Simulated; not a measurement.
# Slab bands of Cu(111)-(√3×√3)R30°-Sn surface alloy

Wanted: the bands of Cu(111)-(√3×√3)R30°-Sn surface alloy, and its levels against the vacuum.

Program: an electronic-structure code. Level of theory: plane-wave DFT, PBE, built-in PAW, in the first sound run; inputs show where later runs differ. Results are calculated unless marked as measured.

## 1. Starting point

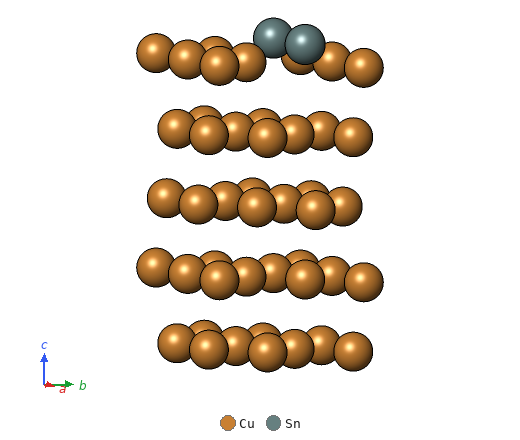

The starting structure, seen from the side, with the c axis up (copper orange, tin teal). 2×1×1 cells are drawn. Some periodic images of atoms are drawn too.

The cell holds 15 atoms: 14 Cu and 1 Sn. Cell: a = 4.421 Å, b = 4.421 Å, c = 26.937 Å, α = 90.0°, β = 90.0°, γ = 60.0°. Vacuum lies along c.

## 2. Relaxation

The structure is relaxed first, because levels and dipoles at a surface follow the positions of the outer atoms.

File input.yaml:

```yaml
crystal:
  lattice:
    - [4.4213289857, 0.0, 0.0]
    - [2.2106644929, 3.8289832201, 0.0]
    - [0.0, 0.0, 26.9369378871]
  atoms:
    - { symbol: Cu, position: [0.0, 0.33333333, 0.3341137006] }
    - { symbol: Cu, position: [0.33333333, 0.66666667, 0.3341137006] }
    - { symbol: Cu, position: [0.66666667, 0.0, 0.3341137006] }
    - { symbol: Cu, position: [0.0, 0.0, 0.4114882886] }
    - { symbol: Cu, position: [0.33333333, 0.33333333, 0.4114882886] }
    - { symbol: Cu, position: [0.66666667, 0.66666667, 0.4114882886] }
    - { symbol: Cu, position: [0.0, 0.66666667, 0.4888628766] }
    - { symbol: Cu, position: [0.33333333, 0.0, 0.4888628766] }
    - { symbol: Cu, position: [0.66666667, 0.33333333, 0.4888628766] }
    - { symbol: Cu, position: [0.0, 0.33333333, 0.5662374647] }
    - { symbol: Cu, position: [0.33333333, 0.66666667, 0.5662374647] }
    - { symbol: Cu, position: [0.66666667, 0.0, 0.5662374647] }
    - { symbol: Cu, position: [0.0, 0.0, 0.6436120527] }
    - { symbol: Cu, position: [0.33333333, 0.33333333, 0.6436120527] }
    - { symbol: Sn, position: [0.66666667, 0.66666667, 0.6658862994] }
kpoints:
  mp_grid: { grid: [12, 12, 1] }
hamiltonian:
  xc: pbe
scf:
  occupations: { method: fermi_dirac, width: 0.1 }
  convergence: { dr2_threshold: 1.0e-08 }
efield:
  axis: 3
  dipole_correction: true
  ramp_position: 0.97
  ramp_width: 0.06
relax:
  f_tol: 0.01
  max_steps: 60
  constraints: [{ sites: [0, 1, 2, 3, 4, 5] }]
output:
  write_potential: true
  write_density: true
  volumetric_format: npy
```

On the command line:

```bash
dft run input.yaml --threads 4 --pin off --max-ram 12288MiB --backend cpu --events-out ev --progress --plain --runs-dir out
```

Numbers of over 12 decimals in the logs are rounded to 6 here.

The program printed:

```text
Engine: dft, aarch64-unknown-linux-gnu
Pseudopotentials: kind: paw
Pseudopotential: Cu, paw, valence charge 19, recommended cutoff 420 eV (normal), Cu.paw
Pseudopotential: Sn, paw, valence charge 14, recommended cutoff 420 eV (normal), Sn.paw
Functional definition: PBE
  parameter kappa = 0.804
  parameter beta = 0.066725
  exchange = pbe_x(kappa = kappa, mu = beta*pi^2/3)
  correlation = pbe_c(beta = beta)
Crystal: 15 atoms, lattice volume = 456.021 Å³
Basis set: ecut = 420 eV, 8965 PW (Γ), exchange–correlation on 60×60×384 points (8 copies of the dense FFT grid, shifted against one another)
Bands: 168, of which v1, the nominal top of the filled ones, is band 140 counted from 1 (139 counted from 0)
Symmetry: 6 space group operations
Space group: P31m (ITA 157), of the structure as read, at distance tolerance 7.7e-5 Å
k-points: 19 of 144 (time reversal used)
Non-local potential: Cu, projectors of the file, l = 0: 3, l = 1: 2, l = 2: 3, l = 3: 1
Non-local potential: Sn, projectors of the file, l = 0: 2, l = 1: 2, l = 2: 2, l = 3: 2
PAW form: soft (Blöchl's): semilocal exchange-correlation on the pseudo side does not see the compensation charge
PAW one-centre angular grid: Cu, 590 points (default); XC on 64 Gauss nodes
PAW one-centre angular grid: Sn, 590 points (default); XC on 64 Gauss nodes
Initial density: superposition of atomic densities (neutral atoms: chi_scale 0, normalization atom), corrected by the library's trained network
Initial wavefunctions: pseudopotential atomic-orbital guess
Functional: x = pbe(κ = 0.804, μ = 0.219515), c = pbe(β = 0.066725)
SCF iter   1: F=—  HF=-98774.710954 eV  |F-HF|=—  |Δ(HF+E_count)|=         —  Δρ=1.61e-3  dr2=6.84e-2  ethr=1.77e-3  p=0.046 e·Å  D=1.84e-2 V/Å  ΔV_dip=-0.50 eV  dr2_dipole=1.79e-2  V_vac-E_F(+/−)=4.23/4.72 eV  ⟨swp⟩=7.2  Hψ=13013  notcnv=0  defer=228
efield: sawtooth ramp at fractional position 0.9700 (set: `efield.ramp_position`, or a place that a band, a saddle search or an elastic batch's reference lends), width 0.0600; the density the first Hamiltonian is built on has a dipole p = 0.046 e·Å; the dipole correction subtracts the counter field D = 1.84e-2 V/Å, which shifts the + side's vacuum level by -0.50 eV against the − side's; the planar-averaged density in the ramp window peaks in size at 2.9e-5 e/Å³
preconditioner: auto → LDOS  [metal: Δε(μ)=0.022 eV  Ē_g=9.427 eV  σ=0.100 eV  W_gap=0.06  n_scr=122 (ndim 8)  ℏωp=22.5 eV  f_vac=0.562  D(μ)=5.14/eV (n_scr^D=12)  β→1.0]
SCF iter   2: F=—  HF=-98774.733136 eV  |F-HF|=—  |Δ(HF+E_count)|=   2.22e-2  Δρ=2.93e-3  dr2=3.21e-2  ethr=2.44e-5  p=0.057 e·Å  D=2.27e-2 V/Å  ΔV_dip=-0.61 eV  dr2_dipole=3.98e-4  V_vac-E_F(+/−)=4.22/4.83 eV  ⟨swp⟩=2.5  Hψ=6789  notcnv=0  defer=288
SCF iter   3: F=—  HF=-98774.727505 eV  |F-HF|=—  |Δ(HF+E_count)|=   5.63e-3  Δρ=9.11e-4  dr2=2.81e-3  ethr=1.15e-5  p=0.055 e·Å  D=2.19e-2 V/Å  ΔV_dip=-0.59 eV  dr2_dipole=2.59e-5  V_vac-E_F(+/−)=4.22/4.81 eV  ⟨swp⟩=2.0  Hψ=4419  notcnv=0  defer=288
SCF iter   4: F=—  HF=-98774.727177 eV  |F-HF|=—  |Δ(HF+E_count)|=   3.28e-4  Δρ=4.77e-4  dr2=1.16e-3  ethr=1.00e-6  p=0.056 e·Å  D=2.23e-2 V/Å  ΔV_dip=-0.60 eV  dr2_dipole=2.57e-4  V_vac-E_F(+/−)=4.21/4.81 eV  ⟨swp⟩=3.0  Hψ=5423  notcnv=0  defer=288
SCF iter   5: F=—  HF=-98774.727184 eV  |F-HF|=—  |Δ(HF+E_count)|=   7.03e-6  Δρ=2.58e-4  dr2=3.36e-4  ethr=4.14e-7  p=0.057 e·Å  D=2.26e-2 V/Å  ΔV_dip=-0.61 eV  dr2_dipole=9.99e-5  V_vac-E_F(+/−)=4.21/4.82 eV  ⟨swp⟩=2.0  Hψ=4170  notcnv=0  defer=288
SCF iter   6: F=—  HF=-98774.727184 eV  |F-HF|=—  |Δ(HF+E_count)|=   1.55e-7  Δρ=6.92e-5  dr2=3.47e-5  ethr=1.20e-7  p=0.058 e·Å  D=2.28e-2 V/Å  ΔV_dip=-0.61 eV  dr2_dipole=1.30e-5  V_vac-E_F(+/−)=4.21/4.82 eV  ⟨swp⟩=2.0  Hψ=4351  notcnv=0  defer=288
SCF iter   7: F=—  HF=-98774.727177 eV  |F-HF|=—  |Δ(HF+E_count)|=   7.35e-6  Δρ=2.73e-5  dr2=9.16e-6  ethr=1.24e-8  p=0.058 e·Å  D=2.29e-2 V/Å  ΔV_dip=-0.62 eV  dr2_dipole=3.60e-6  V_vac-E_F(+/−)=4.21/4.82 eV  ⟨swp⟩=2.1  Hψ=4384  notcnv=0  defer=288
SCF iter   8: F=—  HF=-98774.727831 eV  |F-HF|=—  |Δ(HF+E_count)|=   6.54e-4  Δρ=2.74e-5  dr2=2.96e-6  ethr=3.27e-9  p=0.058 e·Å  D=2.30e-2 V/Å  ΔV_dip=-0.62 eV  dr2_dipole=5.07e-7  V_vac-E_F(+/−)=4.21/4.83 eV  ⟨swp⟩=2.0  Hψ=4631  notcnv=0  defer=283
SCF iter   9: F=—  HF=-98774.727830 eV  |F-HF|=—  |Δ(HF+E_count)|=   3.67e-7  Δρ=1.04e-5  dr2=3.62e-7  ethr=1.06e-9  p=0.058 e·Å  D=2.30e-2 V/Å  ΔV_dip=-0.62 eV  dr2_dipole=3.21e-9  V_vac-E_F(+/−)=4.21/4.83 eV  ⟨swp⟩=2.0  Hψ=4345  notcnv=0  defer=283
SCF iter  10: F=—  HF=-98774.727831 eV  |F-HF|=—  |Δ(HF+E_count)|=   2.23e-7  Δρ=3.19e-6  dr2=3.67e-8  ethr=1.29e-10  p=0.058 e·Å  D=2.30e-2 V/Å  ΔV_dip=-0.62 eV  dr2_dipole=6.95e-10  V_vac-E_F(+/−)=4.21/4.83 eV  ⟨swp⟩=3.0  Hψ=4697  notcnv=0  defer=283
SCF iter  11: F=—  HF=-98774.727831 eV  |F-HF|=—  |Δ(HF+E_count)|=   2.10e-7  Δρ=1.62e-6  dr2=1.38e-8  ethr=3.57e-12  p=0.058 e·Å  D=2.30e-2 V/Å  ΔV_dip=-0.62 eV  dr2_dipole=2.32e-10  V_vac-E_F(+/−)=4.21/4.83 eV  ⟨swp⟩=9.5  Hψ=21854  notcnv=0
SCF iter  12: F=-98774.727831 eV  HF=-98774.727831 eV  |F-HF|=4.91e-8  |Δ(HF+E_count)|=   1.18e-7  Δρ=7.49e-7  dr2=3.48e-9  ethr=3.57e-12  p=0.058 e·Å  D=2.30e-2 V/Å  ΔV_dip=-0.62 eV  dr2_dipole=1.66e-10  V_vac-E_F(+/−)=4.21/4.83 eV  ⟨swp⟩=8.5  Hψ=19419  notcnv=0
SCF 1 converged in 12 iterations: F = -98774.727831 eV  dr2 = 3.48e-9
  greatest PAW one-centre occupation: 1.000 electrons in one spin orbital (limit 2), on the Cu atom at site 2 (counted from 0), in its partial waves of l = 0
relax step   1: F+E_penalty+E_count = -98774.72783090 eV  Δ(F+E_penalty+E_count) = +0.000e0 eV  max|allowed force component| = 1.201e-1 eV/Å  Δτ_max = 0.0000 Å  (12 SCF iters, accepted)
Initial density: handed on by an earlier stage of this run
Initial wavefunctions: those handed on with the density
iter 1 solved again at ethr=2.43e-6 eV; its pass at ethr=3.10e-3 eV (dr2=6.81e-3 eV) is discarded
SCF iter   1: F=—  HF=-98774.736062 eV  |F-HF|=—  |Δ(HF+E_count)|=         —  Δρ=1.57e-3  dr2=6.05e-3  ethr=2.43e-6  p=0.058 e·Å  D=2.30e-2 V/Å  ΔV_dip=-0.62 eV  dr2_dipole=5.66e-5  V_vac-E_F(+/−)=4.21/4.83 eV  ⟨swp⟩=3.0  Hψ=11726  notcnv=0  defer=304
[...]
SCF iter   9: F=—  HF=-98774.736052 eV  |F-HF|=—  |Δ(HF+E_count)|=   2.73e-7  Δρ=4.14e-6  dr2=5.07e-8  ethr=7.72e-11  p=0.061 e·Å  D=2.41e-2 V/Å  ΔV_dip=-0.65 eV  dr2_dipole=4.69e-10  V_vac-E_F(+/−)=4.18/4.83 eV  ⟨swp⟩=2.0  Hψ=4415  notcnv=0  defer=304
SCF iter  10: F=-98774.736052 eV  HF=-98774.736052 eV  |F-HF|=4.45e-8  |Δ(HF+E_count)|=   6.58e-9  Δρ=8.96e-7  dr2=2.73e-9  ethr=3.57e-12  p=0.061 e·Å  D=2.41e-2 V/Å  ΔV_dip=-0.65 eV  dr2_dipole=2.17e-12  V_vac-E_F(+/−)=4.18/4.83 eV  ⟨swp⟩=8.1  Hψ=22210  notcnv=0
SCF 3 converged in 10 iterations: F = -98774.736052 eV  dr2 = 2.73e-9
relax step   3: F+E_penalty+E_count = -98774.73605182 eV  Δ(F+E_penalty+E_count) = -1.983e-3 eV  max|allowed force component| = 1.442e-2 eV/Å  Δτ_max = 0.0422 Å  (10 SCF iters, accepted)
SCF iter   1: F=—  HF=-98774.735523 eV  |F-HF|=—  |Δ(HF+E_count)|=         —  Δρ=1.45e-4  dr2=4.28e-5  ethr=1.24e-7  p=0.061 e·Å  D=2.41e-2 V/Å  ΔV_dip=-0.65 eV  dr2_dipole=1.70e-6  V_vac-E_F(+/−)=4.18/4.83 eV  ⟨swp⟩=3.5  Hψ=6817  notcnv=0  defer=305
efield: sawtooth ramp at fractional position 0.9700 (set: `efield.ramp_position`, or a place that a band, a saddle search or an elastic batch's reference lends), width 0.0600; the density the first Hamiltonian is built on has a dipole p = 0.061 e·Å; the dipole correction subtracts the counter field D = 2.41e-2 V/Å, which shifts the + side's vacuum level by -0.65 eV against the − side's; the planar-averaged density in the ramp window peaks in size at 2.7e-5 e/Å³
preconditioner: auto → LDOS  [metal: Δε(μ)=0.025 eV  Ē_g=9.441 eV  σ=0.100 eV  W_gap=0.06  n_scr=122 (ndim 8)  ℏωp=22.5 eV  f_vac=0.559  D(μ)=5.10/eV (n_scr^D=12)  β→1.0]
SCF iter   2: F=—  HF=-98774.735482 eV  |F-HF|=—  |Δ(HF+E_count)|=   4.16e-5  Δρ=3.62e-5  dr2=9.44e-6  ethr=1.53e-8  p=0.061 e·Å  D=2.41e-2 V/Å  ΔV_dip=-0.65 eV  dr2_dipole=6.69e-9  V_vac-E_F(+/−)=4.18/4.83 eV  ⟨swp⟩=2.0  Hψ=6113  notcnv=0  defer=305
SCF iter   3: F=—  HF=-98774.736105 eV  |F-HF|=—  |Δ(HF+E_count)|=   6.23e-4  Δρ=2.54e-5  dr2=2.47e-6  ethr=3.37e-9  p=0.061 e·Å  D=2.41e-2 V/Å  ΔV_dip=-0.65 eV  dr2_dipole=8.40e-9  V_vac-E_F(+/−)=4.18/4.83 eV  ⟨swp⟩=3.4  Hψ=6205  notcnv=0  defer=305
SCF iter   4: F=—  HF=-98774.736105 eV  |F-HF|=—  |Δ(HF+E_count)|=   2.90e-8  Δρ=1.91e-5  dr2=1.03e-6  ethr=8.81e-10  p=0.061 e·Å  D=2.41e-2 V/Å  ΔV_dip=-0.65 eV  dr2_dipole=3.75e-9  V_vac-E_F(+/−)=4.18/4.83 eV  ⟨swp⟩=2.3  Hψ=4970  notcnv=0  defer=305
SCF iter   5: F=—  HF=-98774.736105 eV  |F-HF|=—  |Δ(HF+E_count)|=   1.29e-7  Δρ=3.73e-6  dr2=4.17e-8  ethr=3.69e-10  p=0.061 e·Å  D=2.41e-2 V/Å  ΔV_dip=-0.65 eV  dr2_dipole=3.54e-11  V_vac-E_F(+/−)=4.18/4.83 eV  ⟨swp⟩=2.0  Hψ=4211  notcnv=0  defer=305
SCF iter   6: F=-98774.736105 eV  HF=-98774.736105 eV  |F-HF|=7.32e-9  |Δ(HF+E_count)|=   4.57e-8  Δρ=1.81e-6  dr2=9.37e-9  ethr=3.57e-12  p=0.061 e·Å  D=2.41e-2 V/Å  ΔV_dip=-0.65 eV  dr2_dipole=1.34e-10  V_vac-E_F(+/−)=4.18/4.83 eV  ⟨swp⟩=9.7  Hψ=22225  notcnv=0
SCF 4 converged in 6 iterations: F = -98774.736105 eV  dr2 = 9.37e-9
relax step   4: F+E_penalty+E_count = -98774.73610496 eV  Δ(F+E_penalty+E_count) = -5.314e-5 eV  max|allowed force component| = 7.172e-4 eV/Å  Δτ_max = 0.0021 Å  (6 SCF iters, accepted)
NSCF: frozen V_eff on 19 k-points
the band table was solved once a step of the walk had ended and its energy, with any forces and stress, was formed, with the checks that follow a solve (15454 applications of the Hamiltonian). They found nothing against the state; the energy, forces and stress were not computed again (output.eigenvalues in the input reference)
WARN: The output density's exchange-correlation potential varies sharply where the density is thin. Do not read a vacuum level from v_tot or v_xc, or from such a field of the output density. On a cell that repeats whose density bears no net charge and no dipole along the vacuum's axis use v_es (v_loc + v_h of the components); under efield.dipole_correction with no amplitude use v_es + v_field, which holds any externa [...]
SCF converged after 6 iterations
Free energy (F): -98774.736105 eV
Harris-Foulkes:  -98774.736105 eV  (|F-HF|=7.32e-9)
Internal energy: -98774.569843 eV  (E = F + TS)
E sigma→0 (E₀):  -98774.652974 eV
Entropy (-TS):   -0.166262 eV (-11.084 meV/atom)
Fermi energy:    4.134223 eV
Dipole field:    D = 0.024114 V/Å  (p = 0.060771 e·Å, saw-weighted, corrected)
Work function:   Φ+ = 4.1796 eV   Φ− = 4.8292 eV
Levels:          The Fermi level and band energies are counted from a zero that moves with the ramp; work functions are not
--- Per-component energies (eV) ---
  E_band       = -8554.279519
  E_kinetic    = 4384.514497
  E_local      = -768313.394570  (includes V_loc(G=0)·N_el)
  E_nonlocal   = 5435.665424
  E_hartree    = 379172.850600
  E_xc         = -1631.736411
  E_vxc        = -1707.775109  (∫ρ·V_xc dr)
  E_paw        = -27427.634350  (= ΣΔE_a)
  E_vpaw       = -6701.241848  (= ΣTr[D̂ρ^β])
  E_aug_tail   = 0.003927  (compensation charges beyond the density's cutoff)
  E_efield     = 0.000733  (sawtooth field / dipole correction)
  E_vefield    = 2.204251  (∫n·V_field dr)
  E_ewald      = 309605.160307
  E_smearing   = -0.166262  (= −TS)
  E_closure    = -0.000000  (closes the sum)
  Σ components = -98774.736105   (vs F -98774.736105, Δ=0.00e0)
--- Forces (eV/Å), atoms counted from 1 ---
  atom   1  Cu     0.00695482    -0.01204611    -0.00783362
  atom   2  Cu    -0.01390965     0.00000000    -0.00783362
  atom   3  Cu     0.00695482     0.01204611    -0.00783362
  atom   4  Cu    -0.00000000     0.00000000    -0.00779083
  atom   5  Cu    -0.00000000    -0.00000000    -0.00779083
  atom   6  Cu     0.00000000    -0.00000000     0.04009146
  atom   7  Cu    -0.00014521     0.00000000    -0.00015266
  atom   8  Cu     0.00007260    -0.00012575    -0.00015266
  atom   9  Cu     0.00007260     0.00012575    -0.00015266
  atom  10  Cu     0.00035862    -0.00062115    -0.00052010
  atom  11  Cu    -0.00071725     0.00000000    -0.00052010
  atom  12  Cu     0.00035862     0.00062115    -0.00052010
  atom  13  Cu     0.00000000     0.00000000     0.00036052
  atom  14  Cu    -0.00000000    -0.00000000     0.00036052
  atom  15  Sn     0.00000000    -0.00000000     0.00030030
  max |Σ_I F_I| component: 1.20e-5 eV/Å
--- Band table (eV; the first three rows and the last of 19) ---
  k-point 0: bands = [... 136 lower, 3.4914, 6.3444, 6.3825, 6.3825, 6.7843, 7.0240, 7.0240, 7.4929, ... 24 higher]
  k-point 1: bands = [... 136 lower, 3.6979, 5.2588, 5.7744, 6.2540, 6.3516, 6.6353, 6.8442, 7.0894, ... 24 higher]
  k-point 2: bands = [... 136 lower, 4.0775, 4.1699, 4.9982, 5.0251, 5.7638, 5.8681, 6.1574, 6.6691, ... 24 higher]
  k-point 18: bands = [... 136 lower, 2.5682, 2.5789, 2.6234, 2.6234, 3.6100, 3.9142, 3.9142, 5.0393, ... 24 higher]
--- Relaxed structure (4 steps of the walk, 4 accepted, 0 SCFs on fresh bases) ---
  F+E_penalty+E_count = -98774.73610496 eV   max|allowed force component| = 7.172e-4 eV/Å
  atoms:
    - { symbol: Cu, position: [1.6666666935449825e-9, 0.333333, 0.3341137006] }
    - { symbol: Cu, position: [0.333333, 0.666667, 0.3341137006] }
    - { symbol: Cu, position: [0.666667, 1.6666666738076843e-9, 0.3341137006] }
    - { symbol: Cu, position: [0.0, 0.0, 0.4114882886] }
    - { symbol: Cu, position: [0.333333, 0.333333, 0.4114882886] }
    - { symbol: Cu, position: [0.666667, 0.666667, 0.4114882886] }
    - { symbol: Cu, position: [0.000639237, 0.666667, 0.489350] }
    - { symbol: Cu, position: [0.332694, 0.000639237, 0.489350] }
    - { symbol: Cu, position: [0.666667, 0.332694, 0.489350] }
    - { symbol: Cu, position: [-0.00205507, 0.335388, 0.567244] }
    - { symbol: Cu, position: [0.335388, 0.666667, 0.567244] }
    - { symbol: Cu, position: [0.666667, -0.00205507, 0.567244] }
    - { symbol: Cu, position: [5.951682371377212e-19, 1.8621397181348508e-19, 0.645043] }
    - { symbol: Cu, position: [0.333333, 0.333333, 0.645043] }
    - { symbol: Sn, position: [0.666667, 0.666667, 0.669428] }
```

It took 3 min on 4 threads of Arm Neoverse V2, shared host; peak memory 2.3 GiB.

Step by step:

| step | energy less that of the first step (eV) | largest force component (eV/Å) |
| --- | --- | --- |
| 1 | 0.0000 | 0.1201 |
| 2 | -0.0062 | 0.0573 |
| 3 | -0.0082 | 0.0144 |
| 4 | -0.0083 | 0.0007 |

Forces are held to the 6 operations that the run works with; a distortion that breaks them can't arise in this run.

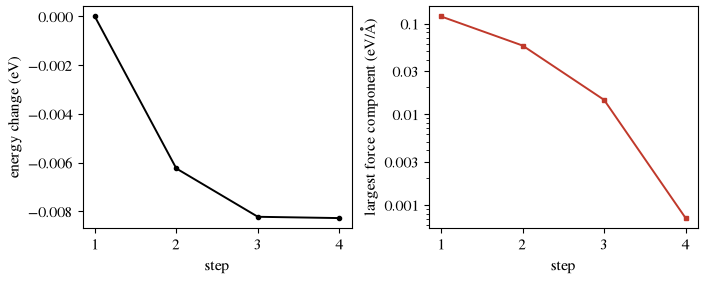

Energy and largest force along the relaxation.

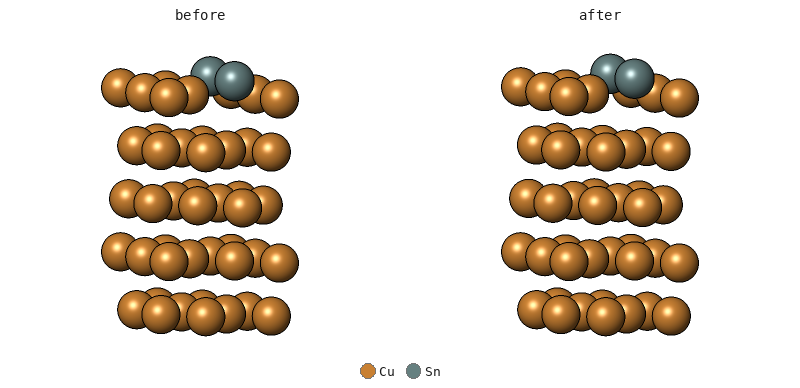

The structure before and after the relaxation, drawn at the same scale.

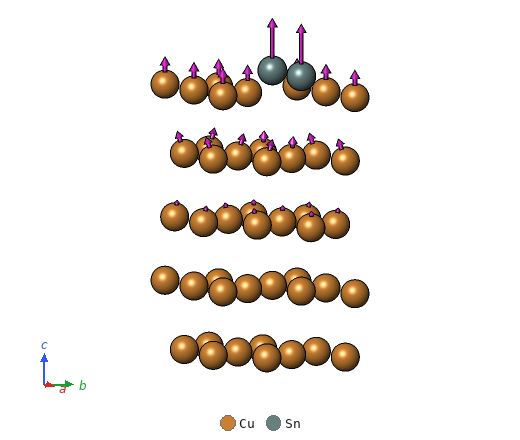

Displacements in the relaxation, exaggerated; the longest in the cell stands for 0.10 Å. 2×1×1 cells are drawn. Some periodic images of atoms are drawn too.

The atoms that moved most (Å):

| atom | dx | dy | dz | length |
| --- | --- | --- | --- | --- |
| Sn15 | 0.000 | 0.000 | 0.095 | 0.095 |
| Cu14 | 0.000 | 0.000 | 0.039 | 0.039 |
| Cu13 | 0.000 | 0.000 | 0.039 | 0.039 |
| Cu12 | -0.005 | -0.008 | 0.027 | 0.029 |
| Cu10 | -0.005 | 0.008 | 0.027 | 0.029 |
| Cu11 | 0.009 | 0.000 | 0.027 | 0.029 |
| Cu7 | 0.003 | 0.000 | 0.013 | 0.013 |
| Cu9 | -0.001 | -0.002 | 0.013 | 0.013 |

This step gave:

```yaml
energy_at_zero_smearing: -98774.6530 eV
work_function_upper_face: 4.180 eV
work_function_lower_face: 4.829 eV
dipole_along_the_normal: 0.06077 e·Å
step_between_the_vacuum_levels: -0.6496 eV
```

The relaxation took 4 steps and lowered the energy by 0.0083 eV; the largest force on the free atoms ends at 7.2e-4 eV/Å.

The work function of the upper face is 4.18 eV.

[end of part 1 of 3]

[Logs are printed without paths, hosts, clocks, repeated set-up lines and the standing remarks that a program may print on its own settings, such as how far it seeks lower states.]

[Hosts, paths, dates, database ids (printed as entryN), source tags and the programs' standing remarks are cut or masked in the printed files.]

[Maps of the electrostatic potential energy from the program leave out the sawtooth potential of an applied field or a dipole correction, so their vacuum need not be flat; planar profiles and work functions include it.]
